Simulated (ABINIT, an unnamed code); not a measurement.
# A GW run on AlGaP2 (zincblende [001] superlattice) (P-4m2) in ABINIT, with inputs changed

What do changed inputs do to GW on AlGaP2 (zincblende [001] superlattice) (P-4m2)?

Calculated with ABINIT 10.8.3; LDA and many-body steps on it, plane waves.

The structure was built from a prototype and need not be the compound's stable phase.

## Step 1: Starting point

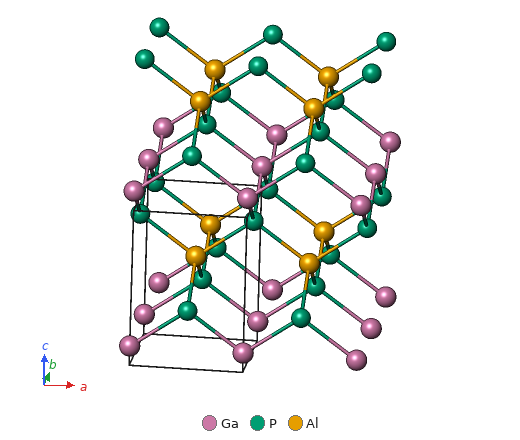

The cell as given, slightly off an axis (gallium pink, phosphorus teal, aluminium orange). 2×2×2 cells are drawn. Some periodic images of atoms are drawn too.

Structure file:

```cif
data_structure
_symmetry_space_group_name_H-M 'P 1'
_symmetry_Int_Tables_number 1
_cell_length_a 3.8318
_cell_length_b 3.8318
_cell_length_c 5.4048
_cell_angle_alpha 90.000
_cell_angle_beta 90.000
_cell_angle_gamma 90.000
_cell_volume 79.36
loop_
_atom_site_label
_atom_site_type_symbol
_atom_site_fract_x
_atom_site_fract_y
_atom_site_fract_z
_atom_site_occupancy
Ga1 Ga 0.00000 0.00000 0.12500 1
P2 P 0.50000 0.00000 0.37425 1
Al3 Al 0.50000 0.50000 0.62500 1
P4 P 0.00000 0.50000 0.87575 1
```

The structure was relaxed with LDA. The structure type comes from a generator and need not be one that this composition takes. The runs that relaxed it are not among those shown.

## Step 2: Screening, 4×4×4 mesh, 128 bands, screening to 176.9 eV

This step: ABINIT 10.8.3; RPA screening on LDA, plane waves, norm-conserving pseudopotentials.

The RPA dielectric matrix is built and inverted for each q.

File run.abi:

```
acell 3*1.0 Angstrom
rprim 
  3.831797478269 -0.000000000000 -0.000000000000
  -0.000000000000 3.831797478269 0.000000000000
  -0.000000000000 0.000000000000 5.404841216857
ntypat 3
znucl 31 15 13
natom 4
typat 1 2 3 2
xred 
  0.000000000000 0.000000000000 0.125000000000
  0.500000000000 0.000000000000 0.374249172141
  0.500000000000 0.500000000000 0.625000000000
  0.000000000000 0.500000000000 0.875750827859
pp_dirpath "pseudos"
pseudos "Ga.upf, P.upf, Al.upf"
ecut 45
ngkpt 4 4 4
nshiftk 1
shiftk 0 0 0
kptopt 1
chksymbreak 0
istwfk *1
occopt 1
irdwfk 1
optdriver 3
nband 128
ecuteps 6.5
inclvkb 2
awtr 1
symchi 1
indata_prefix "in"
outdata_prefix "out"
tmpdata_prefix "tmp"
```

The run is started by

```console
OMP_NUM_THREADS=1 mpirun -n 4 abinit run.abi > log
```

Log:

```text
.Version 10.8.3 of ABINIT. v10.8.2 released Aug 2026.

 Symmetries : space group P-4 m 2 (#115); Bravais tP (primitive tetrag.)
[... echo of the input left out ...]
== DATASET  1 ==================================================================
-   mpi_nproc: 4, omp_nthreads: 1 (-1 if OMP is not activated)

--- !DatasetInfo
iteration_state: {dtset: 1, }
dimensions: {natom: 4, nkpt: 18, mband: 128, nsppol: 1, nspinor: 1, nspden: 1, mpw: 7774, }
cutoff_energies: {ecut:  45.0, pawecutdg:  -1.0, }
electrons: {nelect:   3.40000000E+01, charge:   0.00000000E+00, occopt:   1.00000000E+00, tsmear:   1.00000000E-02, }

 SCREENING: Calculation of the susceptibility and dielectric matrices

 Based on a program developped by R.W. Godby, V. Olevano, G. Onida, and L. Reining.
 Incorporated in ABINIT by V. Olevano, G.-M. Rignanese, and M. Torrent.
.Using double precision arithmetic ; gwpc =  8

[... cell and pseudopotentials left out ...]
--------------------------------------------------------------------------------

 ==== K-mesh for the wavefunctions ====
 Number of points in the irreducible wedge :    18
[... list of points left out ...]
 Together with  8 symmetry operations and time-reversal symmetry
 yields    64 points in the full Brillouin Zone.

 ==== Q-mesh for the screening function ====
 Number of points in the irreducible wedge :    18
[... list of points left out ...]
 Together with  8 symmetry operations and time-reversal symmetry
 yields    64 points in the full Brillouin Zone.

 setmesh: FFT mesh size selected  =    36x   36x   48
          total number of points  =        62208

 vcoul_init : cutoff-mode = AUXILIARY_FUNCTION
 q-points for optical limit:   1
     1)      0.000010    0.000020    0.000030

- screening: taking advantage of time-reversal symmetry
- Maximum band index for partially occupied states nbvw = 17
- Remaining bands to be divided among processors   nbcw = 111
- Number of bands treated by each node ~27

 Number of electrons calculated from density =   34.0000; Expected =   34.0000
 average of density, n =  0.063488
 r_s =    1.5550
 omega_plasma =   24.3054 [eV]

 calculating chi0 at frequencies [eV] :
  1    0.000000E+00    0.000000E+00
  2    0.000000E+00    2.430540E+01

--------------------------------------------------------------------------------
  q-point number  1        q = ( 0.000000, 0.000000, 0.000000) [r.l.u.]
--------------------------------------------------------------------------------
[... chi0 elements left out ...]
 For q-point:  0.000010 0.000020 0.000030
  dielectric constant =  11.0611
  dielectric constant without local fields =  12.3881

  Average fulfillment of the sum rule on Im[epsilon] for q-point    1 :     48.35  [%]
[... wings left out ...]
  q-point number  2        q = ( 0.250000, 0.000000, 0.000000) [r.l.u.]
--------------------------------------------------------------------------------
[... chi0 elements left out ...]
  Average fulfillment of the sum rule on Im[epsilon] for q-point    2 :     52.91  [%]

 [... 16 further q-points ...]
```

Wall time 5.8 min (4 MPI ranks of Arm Neoverse V2, shared host); peak memory 4 GiB.

This step gave:

- ε∞ with local fields, on this mesh, along the program's q direction: 11.06
- the same without local fields: 12.39
- plasma frequency: 24.31 eV
- plane waves in the screening matrix: 403

Local fields lower ε∞ by 11 %. On a Γ-centred mesh this coarse the value itself is usually too large, while a short band sum pulls it down.

## Step 3: Base

The self-energy is evaluated for the states that the input lists, and the levels follow from it, in one-shot runs by the linearised quasiparticle equation.

This step: G0W0 on LDA, plane waves, norm-conserving pseudopotentials.

Changes to run.abi since step 2:

```diff
@@ -25,8 +25,17 @@
 irdwfk 1
-optdriver 3
+optdriver 4
 nband 128
+gwcalctyp 0
+ecutsigx 45
+symsigma 1
+nkptgw 2
+kptgw 
+  0.0000000000 0.0000000000 0.0000000000
+  0.5000000000 0.5000000000 0.0000000000
+bdgw 
+  16 19
+  15 19
 ecuteps 6.5
-inclvkb 2
-awtr 1
-symchi 1
+irdscr 1
+ppmodel 1
 indata_prefix "in"
```

Log:

```text
.Version 10.8.3 of ABINIT. v10.8.2 released Aug 2026.

 Symmetries : space group P-4 m 2 (#115); Bravais tP (primitive tetrag.)
[... echo of the input left out ...]
== DATASET  1 ==================================================================
-   mpi_nproc: 4, omp_nthreads: 1 (-1 if OMP is not activated)

--- !DatasetInfo
iteration_state: {dtset: 1, }
dimensions: {natom: 4, nkpt: 18, mband: 128, nsppol: 1, nspinor: 1, nspden: 1, mpw: 7774, }
cutoff_energies: {ecut:  45.0, pawecutdg:  -1.0, }
electrons: {nelect:   3.40000000E+01, charge:   0.00000000E+00, occopt:   1.00000000E+00, tsmear:   1.00000000E-02, }

 SIGMA: Calculation of the GW corrections

 Based on a program developped by R.W. Godby, V. Olevano, G. Onida, and L. Reining.
 Incorporated in ABINIT by V. Olevano, G.-M. Rignanese, and M. Torrent.
.Using double precision arithmetic ; gwpc =  8

[... cell and pseudopotentials left out ...]
--------------------------------------------------------------------------------

 ==== K-mesh for the wavefunctions ====
 Number of points in the irreducible wedge :    18
[... list of points left out ...]
 Together with  8 symmetry operations and time-reversal symmetry
 yields    64 points in the full Brillouin Zone.

 ==== Q-mesh for screening function ====
 Number of points in the irreducible wedge :    18
[... list of points left out ...]
 Together with  8 symmetry operations and time-reversal symmetry
 yields    64 points in the full Brillouin Zone.

 vcoul_init : cutoff-mode = AUXILIARY_FUNCTION
 q-points for optical limit:   1
     1)      0.000010    0.000020    0.000030
 setmesh: FFT mesh size selected  =    45x   45x   64
          total number of points  =       129600

 Number of electrons calculated from density =   34.0000; Expected =   34.0000
 average of density, n =  0.063488
 r_s =    1.5550
 omega_plasma =   24.3054 [eV]

 === KS Band Gaps ===
  >>>> For spin  1
   Minimum direct gap =   1.4955 [eV], located at k-point      :   0.0000  0.0000  0.0000
   Fundamental gap    =   1.4397 [eV], Top of valence bands at :   0.0000  0.0000  0.0000
                                       Bottom of conduction at :   0.5000  0.5000  0.0000
 SIGMA fundamental parameters:
 PLASMON POLE MODEL  1
 number of plane-waves for SigmaX                 7731
 number of plane-waves for SigmaC and W            403
 number of plane-waves for wavefunctions          7731
 number of bands                                   128
 number of independent spin polarizations            1
 number of spinorial components                      1
 number of k-points in IBZ                          18
 number of q-points in IBZ                          18
 number of symmetry operations                       8
 number of k-points in BZ                           64
 number of q-points in BZ                           64
 number of frequencies for dSigma/dE                 9
 frequency step for dSigma/dE [eV]                0.25
 number of omega for Sigma on real axis              0
 max omega for Sigma on real axis  [eV]           0.00
 zcut for avoiding poles [eV]                     0.10

 EPSILON^-1 parameters (SCR file):
 dimension of the eps^-1 matrix on file            403
 dimension of the eps^-1 matrix used               403
 number of plane-waves for wavefunctions          7731
 number of bands                                   128
 number of q-points in IBZ                          18
 number of frequencies                               2
 number of real frequencies                          1
 number of imag frequencies                          1

 matrix elements of self-energy operator (all in [eV])

 Perturbative Calculation

--- !SelfEnergy_ee
iteration_state: {dtset: 1, }
kpoint     : [   0.000,    0.000,    0.000, ]
spin       : 1
KS_gap     :    1.495
QP_gap     :    2.316
Delta_QP_KS:    0.821
data: !SigmaeeData |
     Band     E0 <VxcDFT>   SigX SigC(E0)      Z dSigC/dE  Sig(E)    E-E0       E
       16   4.796 -12.580 -14.635   1.332   0.774  -0.292 -13.140  -0.560   4.236
       17   4.796 -12.580 -14.635   1.332   0.774  -0.292 -13.140  -0.560   4.236
       18   6.291  -9.593  -5.643  -3.622   0.798  -0.253  -9.331   0.261   6.553
       19   6.525 -11.318  -6.997  -3.635   0.793  -0.261 -10.774   0.544   7.069

--- !SelfEnergy_ee
iteration_state: {dtset: 1, }
kpoint     : [   0.500,    0.500,    0.000, ]
spin       : 1
KS_gap     :    3.850
QP_gap     :    4.856
Delta_QP_KS:    1.006
data: !SigmaeeData |
     Band     E0 <VxcDFT>   SigX SigC(E0)      Z dSigC/dE  Sig(E)    E-E0       E
       15   2.327 -11.480 -14.308   2.048   0.764  -0.309 -12.076  -0.596   1.731
       16   2.327 -11.480 -14.308   2.048   0.764  -0.309 -12.076  -0.596   1.731
       17   2.386 -10.990 -14.055   2.101   0.762  -0.312 -11.725  -0.735   1.651
       18   6.236  -9.313  -5.401  -3.574   0.801  -0.248  -9.042   0.271   6.506
       19   6.236  -9.313  -5.401  -3.574   0.801  -0.248  -9.042   0.271   6.506

== END DATASET(S) ==============================================================
================================================================================

 -outvars: echo values of variables after computation  --------
           etotal      0.0000000000E+00
            nband         128
             nkpt          18
          spgroup         115
 [... the other variables as echoed above ...]

 Calculation completed.
```

Elapsed: 38 s, on 4 MPI ranks; peak memory 3.6 GiB; 2.5 min of CPU time.

Numbers from this step:

- G0W0 gap on the points computed: 2.270 eV
- starting gap on the mesh: 1.440 eV
- k of the valence top: 0, 0, 0
- k of the conduction bottom: 0.5, 0.5, 0
- Z at the valence top: 0.774
- Z at the conduction bottom: 0.801
- least direct G0W0 gap on the computed points: 2.317 eV

The gap on the mesh goes from 1.44 eV to 2.27 eV, a correction of +0.83 eV.

(Continued in part 2 of 2.)

[Paths, hosts, dates, memory and timing lines, banners, echoed tables and standing remarks are left out of the program output.]

[Logs are printed without paths, hosts, clocks, repeated set-up lines and the standing remarks that a program may print on its own settings, such as how far it seeks lower states.]

[Runs of the session that timed out or met a known fault of the program may be left out.]

[Hosts, paths, dates, database ids (printed as entryN), source tags and the programs' standing remarks are cut or masked in the printed files.]

[G0W0 gaps are taken among the corrected bands and points alone; a level outside them can change the order at an edge.]

[Where the unnamed code stands beside ABINIT at settings called matched, ABINIT's density can come from a denser mesh and the files from another edition; pairs whose starting gaps differed by over 0.03 eV were left out, so agreement reads better than it is.]
